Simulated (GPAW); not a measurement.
# Eigenchannels: Mo chain with two Si atoms in line

The transmission of a Mo chain with two Si atoms in line is taken apart here into eigenchannels, independent ways through the junction (PBE in GPAW, DZP basis). They are numbered by size at each energy, so that one number can stand for different waves at different energies. Both spins are treated alike.

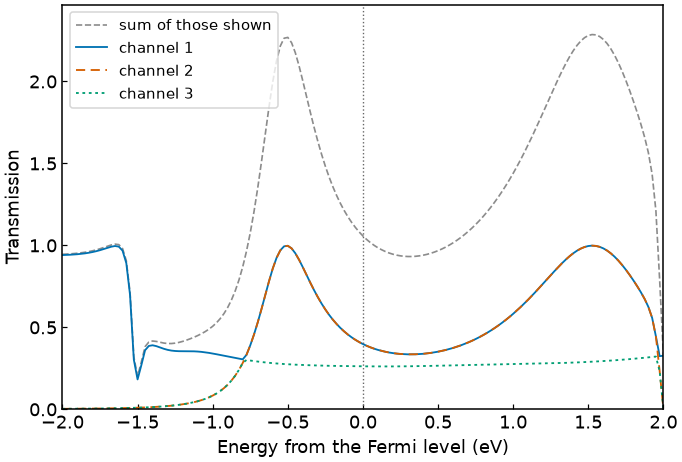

At the Fermi level channel 1, channel 2 and channel 3 pass 0.40, 0.40 and 0.26 of an electron wave for each spin. In this window channel 2 passes more than a tenth only between −0.95 and 1.98 eV. The leads are straight, evenly spaced chains, which a free chain of such atoms needn't be.

Unless a measurement is named, the values are calculated.

Run time: 5.9 min on 1 thread of Arm Neoverse V1, shared host (GPAW, transmission, PBE, LCAO, SiMo8, 18 atoms, k-mesh 1×1×2, basis dzp, transverse mesh 1×1).
